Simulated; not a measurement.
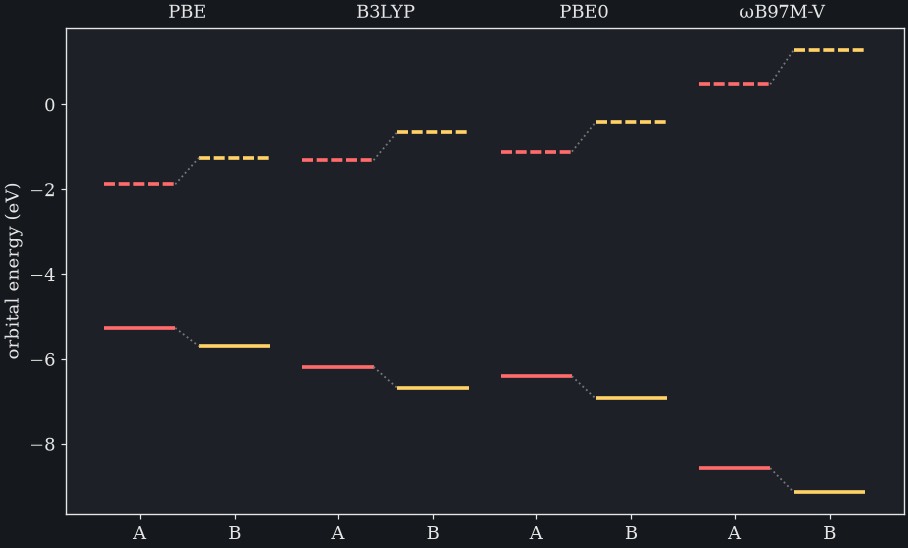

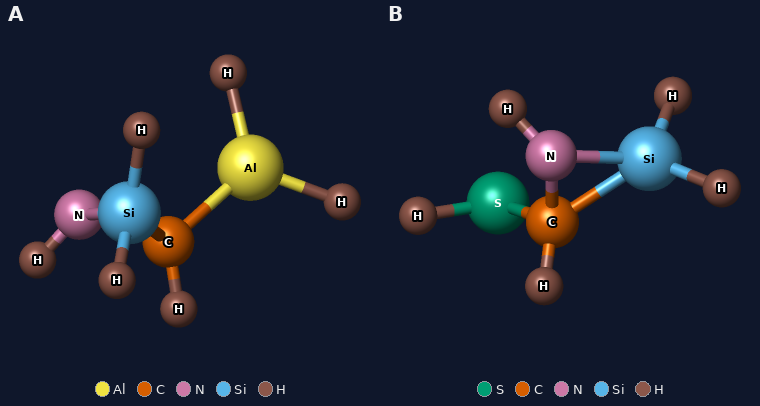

One change: A, CH₆AlNSi (SMILES [AlH2][C@@H]1N[SiH2]1), becomes B, CH₅NSSi (SMILES S[C@@H]1N[SiH2]1). AlH₂ on C is replaced by SH. HOMO (solid) and LUMO (dashed) computed in def2-TZVPP at PBE0-D4/def2-TZVP geometries, both minima by their frequencies, gas phase. Empty levels above zero depend strongly on the basis.

**What does the change do to HOMO and LUMO?**

PBE: the HOMO falls by 0.44 eV, the LUMO rises by 0.63 eV, and the separation goes from 3.38 to 4.45 eV. B3LYP: the HOMO falls by 0.50 eV, the LUMO rises by 0.67 eV, and the separation goes from 4.87 to 6.04 eV. PBE0: the HOMO falls by 0.52 eV, the LUMO rises by 0.69 eV, and the separation goes from 5.29 to 6.51 eV. ωB97M-V: the HOMO falls by 0.57 eV, the LUMO rises by 0.82 eV, and the separation goes from 9.04 to 10.43 eV.

**Do the functionals agree on the effect?**

They agree on the direction for both levels; the HOMO shift lies between −0.57 and −0.44 eV and the LUMO shift between 0.63 and 0.82 eV, while the separations themselves differ by up to 6.0 eV between functionals.
